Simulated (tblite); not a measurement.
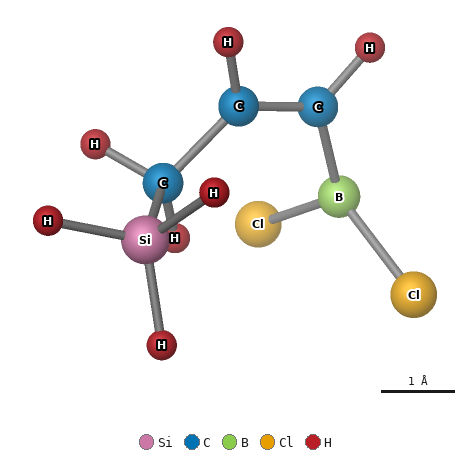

Fig. 1: The starting structure (ball-and-stick view, seen at a tilt). Bond lengths as drawn: B–C 1.58 Å, B–Cl 1.83 to 1.85 Å, C–C 1.31 to 1.49 Å, C–H 1.09 to 1.12 Å, C–Si 1.86 Å and H–Si 1.47 to 1.48 Å.

## Run report: C$_{3}$H$_{7}$BCl$_{2}$Si, geometry relaxation

System: C$_{3}$H$_{7}$BCl$_{2}$Si.
Method: GFN2-xTB geometry optimisation, gas phase (tblite 0.8.0).

It belongs to a series of runs on one base structure; here: C replaced by Si.

## The input
```
{"job": {"kind": "relax", "xc": "GFN2-xTB", "basis": "xTB"}, "charge": 0, "multiplicity": 1}
Si    -1.941400    -0.805900     0.221700
C     -0.452000    -0.216100    -0.721600
C      0.080900     1.074600    -0.197700
C      1.286800     1.253500     0.279200
B      2.274400     0.017200     0.356600
Cl     2.346000    -0.923200     1.927400
Cl     2.847700    -0.830200    -1.189100
H     -2.198900     0.192500     1.286400
H     -1.715700    -2.147800     0.789600
H     -3.129800    -0.832400    -0.636500
H      0.325900    -1.007100    -0.803700
H     -0.754300     0.016900    -1.771300
H     -0.577300     1.974500    -0.207500
H      1.607100     2.233100     0.644400
```

The first line tells a small driver script what to run in tblite; the rest is the geometry in Å.

Run on 1 CPU thread, shared host.

Launch command:
```bash
OMP_NUM_THREADS=1 python <driver script> task.json out
```

## Output
```
step      E/eV     max force
  0    -600.39135    2.324
  1    -600.57928    1.842
  2    -600.71712    0.985
  3    -600.77920    0.580
  4    -600.79662    0.331
  5    -600.81165    0.338
  6    -600.82148    0.375
  7    -600.83843    0.427
  8    -600.85268    0.455
  9    -600.86872    0.338
 10    -600.88067    0.274
 11    -600.88903    0.216
 12    -600.89490    0.284
 13    -600.90026    0.302
 14    -600.90538    0.240
 15    -600.91011    0.213
 16    -600.91439    0.210
 17    -600.91841    0.212
 18    -600.92185    0.151
 19    -600.92454    0.143
 20    -600.92701    0.155
 21    -600.92958    0.179
 22    -600.93221    0.171
 23    -600.93478    0.137
 24    -600.93704    0.117
 25    -600.93881    0.106
 26    -600.94011    0.095
 27    -600.94122    0.099
 28    -600.94248    0.093
 29    -600.94406    0.150
 30    -600.94579    0.145
 31    -600.94736    0.110
 32    -600.94878    0.114
 33    -600.95042    0.125
 34    -600.95274    0.185
 35    -600.95561    0.167
 36    -600.95846    0.156
 37    -600.96124    0.160
 38    -600.96452    0.213
 39    -600.96851    0.273
 40    -600.97244    0.206
 41    -600.97564    0.147
 42    -600.97870    0.178
 43    -600.98261    0.269
 44    -600.98730    0.303
 45    -600.99169    0.321
 46    -600.99704    0.173
 47    -601.00281    0.185
 48    -601.00700    0.263
 49    -601.01445    0.335
 50    -601.01939    0.240
 51    -601.02435    0.251
 52    -601.02894    0.193
 53    -601.03430    0.170
 54    -601.04019    0.213
 55    -601.04622    0.195
 56    -601.05089    0.168
 57    -601.05546    0.141
 58    -601.06051    0.207
 59    -601.06240    0.280
 60    -601.06797    0.191
 61    -601.07055    0.176
 62    -601.07542    0.181
 63    -601.07916    0.189
 64    -601.08597    0.254
 65    -601.09356    0.252
 66    -601.10194    0.243
 67    -601.10330    0.297
 68    -601.11083    0.228
 69    -601.11427    0.148
 70    -601.11888    0.125
 71    -601.12558    0.155
 72    -601.12947    0.133
 73    -601.13185    0.126
 74    -601.13367    0.141
 75    -601.13517    0.069
 76    -601.13613    0.065
 77    -601.13674    0.069
 78    -601.13718    0.055
 79    -601.13782    0.056
 80    -601.13843    0.053
 81    -601.13882    0.042
 82    -601.13903    0.033
 83    -601.13916    0.027
 84    -601.13929    0.025
 85    -601.13945    0.030
 86    -601.13967    0.042
 87    -601.13994    0.053
 88    -601.14025    0.056
 89    -601.14058    0.044
 90    -601.14093    0.051
 91    -601.14136    0.065
 92    -601.14199    0.075
 93    -601.14294    0.106
 94    -601.14420    0.119
 95    -601.14558    0.099
 96    -601.14681    0.065
 97    -601.14781    0.069
 98    -601.14882    0.080
 99    -601.14981    0.076
100    -601.15024    0.153
101    -601.15180    0.091
102    -601.15307    0.065
103    -601.15467    0.065
104    -601.15646    0.115
105    -601.15703    0.071
106    -601.15749    0.071
107    -601.15818    0.061
108    -601.15865    0.070
109    -601.15941    0.102
110    -601.16012    0.089
111    -601.16075    0.067
112    -601.16120    0.042
113    -601.16147    0.032
114    -601.16166    0.041
115    -601.16188    0.039
116    -601.16227    0.045
117    -601.16270    0.055
118    -601.16301    0.034
119    -601.16313    0.020
120    -601.16318    0.018
121    -601.16323    0.022
122    -601.16332    0.027
123    -601.16339    0.019
124    -601.16341    0.011
125    -601.16342    0.007
```

## Trajectory as extended XYZ (Å, eV, eV/Å), 8 of the 126 frames kept, from step=0 to step=125
```
14
Properties=species:S:1:pos:R:3:forces:R:3 step=0 energy=-600.39135
Si   -1.9414   -0.8059    0.2217   -0.9610  -0.2490   0.9350
C    -0.4520   -0.2161   -0.7216    0.7450   0.5130  -1.5060
C     0.0809    1.0746   -0.1977   -1.3320   0.6250  -0.4150
C     1.2868    1.2535    0.2792    2.2320  -0.3500   0.5430
B     2.2744    0.0172    0.3566   -0.3360  -1.2120   0.0400
Cl    2.3460   -0.9232    1.9274    0.2410   0.8550  -1.4930
Cl    2.8477   -0.8302   -1.1891   -0.2040   0.8340   1.5870
H    -2.1989    0.1925    1.2864    0.0070  -0.2810  -0.1170
H    -1.7157   -2.1478    0.7896   -0.0120   0.2310  -0.0790
H    -3.1298   -0.8324   -0.6365    0.0260  -0.0470  -0.0330
H     0.3259   -1.0071   -0.8037   -0.4670   0.6970   0.2300
H    -0.7543    0.0169   -1.7713    0.0800  -0.2870   0.5290
H    -0.5773    1.9745   -0.2075    0.1630  -0.9900  -0.1530
H     1.6071    2.2331    0.6444   -0.1820  -0.3390  -0.0690
14
Properties=species:S:1:pos:R:3:forces:R:3 step=18 energy=-600.92185
Si   -2.0178   -0.7681    0.2555    0.0680   0.0140  -0.0830
C    -0.5449   -0.1495   -0.8121   -0.0020  -0.0070   0.0170
C     0.0665    1.0859   -0.2787    0.0910   0.0380   0.0040
C     1.2755    1.1137    0.2785    0.0800   0.0060   0.0040
B     2.2556   -0.0946    0.3754    0.0650   0.0180   0.0500
Cl    2.5831   -0.8212    1.9022    0.0500  -0.0060   0.0260
Cl    3.0997   -0.7107   -1.0038   -0.0670   0.0200   0.0500
H    -2.2755    0.1447    1.3633   -0.0110   0.0810   0.0310
H    -1.6803   -2.0832    0.7880   -0.0010  -0.0790   0.0220
H    -3.1889   -0.8488   -0.6158   -0.0670  -0.0130   0.0070
H     0.2223   -0.9200   -0.8371   -0.0030  -0.1370  -0.0640
H    -0.8784    0.0167   -1.8332   -0.1040   0.0500  -0.0840
H    -0.5278    1.9870   -0.3206   -0.1150   0.0090  -0.0040
H     1.6103    2.0475    0.7162    0.0150   0.0080   0.0230
14
Properties=species:S:1:pos:R:3:forces:R:3 step=36 energy=-600.95846
Si   -2.0071   -0.7620    0.2369    0.0730   0.0170  -0.0760
C    -0.5752   -0.1485   -0.9026   -0.0630  -0.0070   0.0180
C     0.0801    1.0292   -0.3031   -0.0180  -0.0090   0.1310
C     1.2584    1.0414    0.3230    0.0440   0.0520   0.0350
B     2.3000   -0.1010    0.4571    0.0010  -0.0050  -0.0330
Cl    2.8147   -0.6689    2.0063   -0.0130   0.0720  -0.0630
Cl    3.0626   -0.7776   -0.9371   -0.0390  -0.0780   0.0100
H    -2.2015    0.2194    1.3057   -0.0440  -0.0270  -0.0150
H    -1.6694   -2.0624    0.8122    0.0390   0.0100  -0.0050
H    -3.2228   -0.8808   -0.5737    0.0190   0.0110   0.0250
H     0.1453   -0.9450   -1.0745    0.0070  -0.0330   0.0170
H    -0.9910    0.1494   -1.8619   -0.0840  -0.0630  -0.1150
H    -0.5253    1.9270   -0.3036    0.0170   0.0480  -0.0490
H     1.5305    1.9794    0.7931    0.0610   0.0130   0.1190
14
Properties=species:S:1:pos:R:3:forces:R:3 step=54 energy=-601.04019
Si   -1.9310   -0.7492    0.1821    0.0350  -0.0550  -0.1240
C    -0.5759   -0.0725   -1.0255   -0.1230  -0.0130   0.1740
C     0.0709    1.0253   -0.3006    0.0510   0.0170   0.0570
C     1.2026    0.9670    0.4244    0.0160   0.0720   0.0240
B     2.2603   -0.1394    0.5107    0.0380  -0.0900   0.0930
Cl    3.2412   -0.2363    1.9480   -0.0300  -0.0100  -0.1720
Cl    2.6031   -1.2673   -0.7614   -0.0140   0.0330   0.1190
H    -2.2193    0.2443    1.2153    0.0150   0.0030   0.0340
H    -1.4393   -1.9888    0.7715    0.0330  -0.0110   0.0490
H    -3.1605   -0.9835   -0.5695   -0.0410  -0.0400  -0.0890
H     0.1264   -0.8586   -1.2794   -0.0210  -0.0300  -0.0490
H    -1.0569    0.2963   -1.9266   -0.0080  -0.0010  -0.0780
H    -0.5235    1.9289   -0.2601    0.0070   0.1090   0.0240
H     1.4011    1.8332    1.0489    0.0420   0.0180  -0.0630
14
Properties=species:S:1:pos:R:3:forces:R:3 step=71 energy=-601.12558
Si   -1.9177   -0.8373    0.0924    0.1330   0.0450  -0.0650
C    -0.6111    0.0667   -1.0101   -0.0800  -0.0170   0.0580
C     0.0881    1.0899   -0.2249   -0.0400   0.0300   0.0160
C     1.2292    0.9831    0.4853   -0.0070  -0.0030  -0.0540
B     2.1949   -0.2018    0.6062   -0.0170   0.0090  -0.0550
Cl    3.6502    0.0283    1.5157    0.0440  -0.0510   0.0330
Cl    1.9793   -1.7550   -0.1377    0.0030   0.0810   0.0740
H    -2.3992    0.0947    1.1082   -0.0820   0.0530   0.0160
H    -1.2449   -1.9576    0.7346    0.0030  -0.0650   0.0450
H    -3.0211   -1.2919   -0.7579    0.0530   0.0330   0.0000
H     0.0628   -0.6906   -1.3924    0.0920  -0.0390  -0.0500
H    -1.1161    0.5432   -1.8473   -0.0670  -0.0160  -0.0340
H    -0.4274    2.0431   -0.2080   -0.0170   0.0570   0.0630
H     1.5324    1.8848    1.0139   -0.0170  -0.1160  -0.0490
14
Properties=species:S:1:pos:R:3:forces:R:3 step=89 energy=-601.14058
Si   -1.8884   -0.8552    0.0919    0.0320   0.0070  -0.0250
C    -0.6134    0.0878   -1.0043    0.0200   0.0200   0.0020
C     0.0810    1.1069   -0.2090    0.0180   0.0110  -0.0070
C     1.2482    0.9944    0.4569   -0.0100  -0.0040   0.0120
B     2.1935   -0.2055    0.5875   -0.0290  -0.0150   0.0240
Cl    3.6910    0.0012    1.4403   -0.0070   0.0040  -0.0170
Cl    1.8654   -1.7964   -0.0081    0.0150   0.0090  -0.0170
H    -2.4761    0.0803    1.0521   -0.0150   0.0170  -0.0030
H    -1.2181   -1.9436    0.7936   -0.0120   0.0110   0.0040
H    -2.9296   -1.3436   -0.8140    0.0040  -0.0370   0.0110
H     0.0790   -0.6351   -1.4274   -0.0180  -0.0150   0.0110
H    -1.1558    0.5698   -1.8166   -0.0130  -0.0050  -0.0100
H    -0.4482    2.0527   -0.1507    0.0250   0.0030   0.0360
H     1.5706    1.8859    0.9857   -0.0100  -0.0070  -0.0200
14
Properties=species:S:1:pos:R:3:forces:R:3 step=107 energy=-601.15818
Si   -1.8631   -0.8387    0.0907   -0.0050  -0.0300  -0.0130
C    -0.6285    0.1469   -1.0054    0.0390   0.0130   0.0040
C     0.0704    1.1221   -0.1612    0.0170   0.0160  -0.0030
C     1.2316    0.9538    0.5039    0.0080   0.0080  -0.0080
B     2.1704   -0.2569    0.5393   -0.0370   0.0020   0.0030
Cl    3.7147   -0.0971    1.3089    0.0290   0.0100   0.0270
Cl    1.7975   -1.8139   -0.1116    0.0230  -0.0500  -0.0270
H    -2.7324    0.1365    0.7536   -0.0280  -0.0320   0.0100
H    -1.1151   -1.6183    1.0705   -0.0260   0.0210   0.0280
H    -2.6390   -1.7053   -0.7974   -0.0090   0.0240   0.0030
H     0.0573   -0.5616   -1.4615   -0.0050   0.0160  -0.0150
H    -1.1858    0.6561   -1.7904   -0.0030   0.0010   0.0070
H    -0.4446    2.0709   -0.0494    0.0040  -0.0200   0.0120
H     1.5657    1.8049    1.0879   -0.0070   0.0200  -0.0290
14
Properties=species:S:1:pos:R:3:forces:R:3 step=125 energy=-601.16342
Si   -1.8756   -0.8387    0.0963    0.0060  -0.0020   0.0040
C    -0.6380    0.1591   -0.9887    0.0010   0.0010   0.0020
C     0.0788    1.1250   -0.1497   -0.0010   0.0010   0.0000
C     1.2545    0.9505    0.4876    0.0020  -0.0020   0.0020
B     2.1853   -0.2669    0.5144   -0.0010  -0.0010  -0.0020
Cl    3.7048   -0.1326    1.3419   -0.0010   0.0020   0.0030
Cl    1.8377   -1.8055   -0.1969   -0.0010  -0.0010  -0.0010
H    -2.8483    0.1002    0.6616   -0.0010   0.0040   0.0000
H    -1.1494   -1.5096    1.1692    0.0020  -0.0010   0.0010
H    -2.5526   -1.7890   -0.7849   -0.0030  -0.0020  -0.0060
H     0.0398   -0.5445   -1.4640   -0.0030   0.0020   0.0000
H    -1.2040    0.6794   -1.7604   -0.0020  -0.0020   0.0010
H    -0.4339    2.0715   -0.0148    0.0020   0.0000  -0.0020
H     1.6002    1.8006    1.0663   -0.0010   0.0000  -0.0020
```

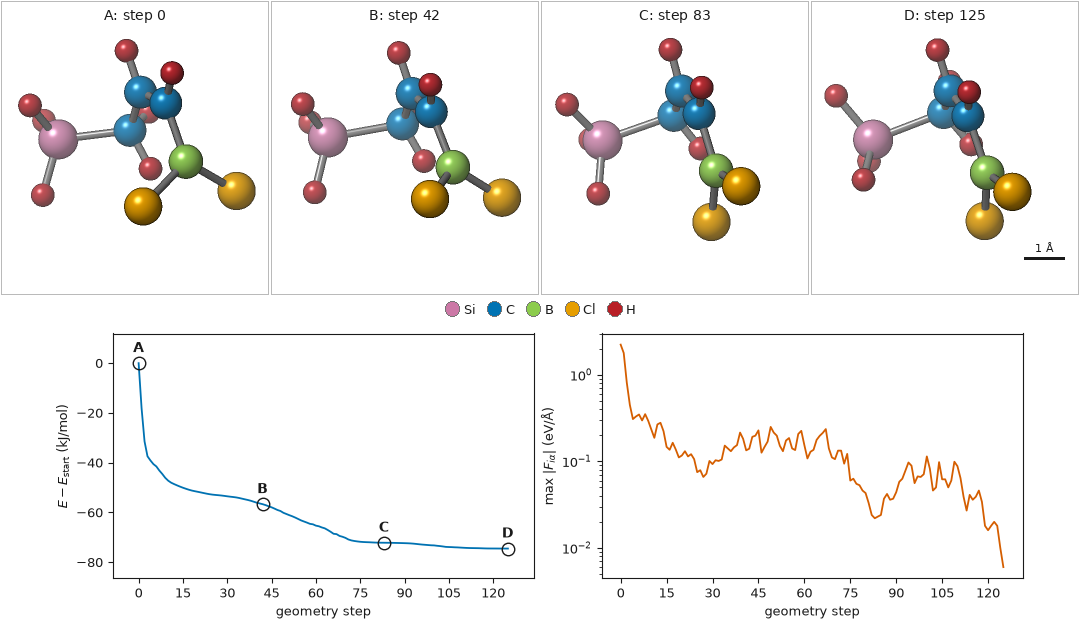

Fig. 2: Frames of the relaxation (ball-and-stick view, seen at a tilt) above the curves, on which the letters mark them (steps are counted from 0).

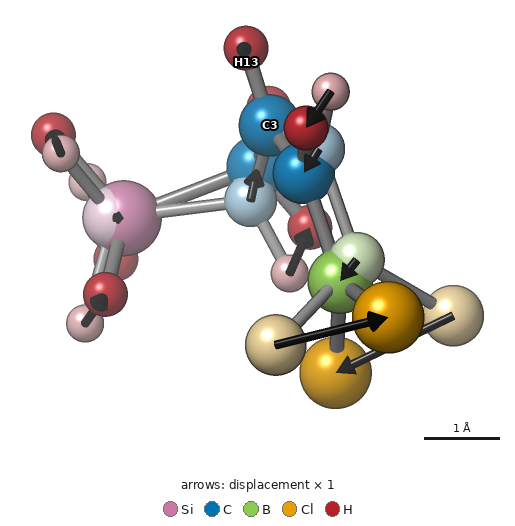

Fig. 3: Start (faint) and end (solid) with the displacements as black arrows, at true length (ball-and-stick view, seen at a tilt). The two geometries are laid on each other by the best rigid fit. After 125 geometry steps the energy has fallen by 74.5 kJ/mol. Largest force component: 2.2 eV/Å at the start, 0.006 eV/Å at the end. The largest move after the best rigid fit is that of Cl7, 1.75 Å. Largest moves by element: Cl 1.75 Å, H 1.10 Å, C 0.50 Å, B 0.36 Å, Si 0.14 Å. Among the contacts that change: B5–Cl7 1.854 → 1.730 Å, B5–Cl6 1.832 → 1.735 Å, Si1–C2 1.859 → 1.925 Å, C4–B5 1.584 → 1.533 Å. Among the angles that change: C3–C4–B5 119.0° → 129.8°, C3–C2–H12 104.3° → 110.2°, C3–C4–H14 120.9° → 115.4°. (Atoms are counted from 1 in the order of the input.)

## Key numbers

- outcome: converged
- total energy: −601.1634 eV
- wall time: 1.7 s
- peak memory: 0.18 GiB

Hardware: one thread of Arm Neoverse N1. The machine was shared with other jobs.
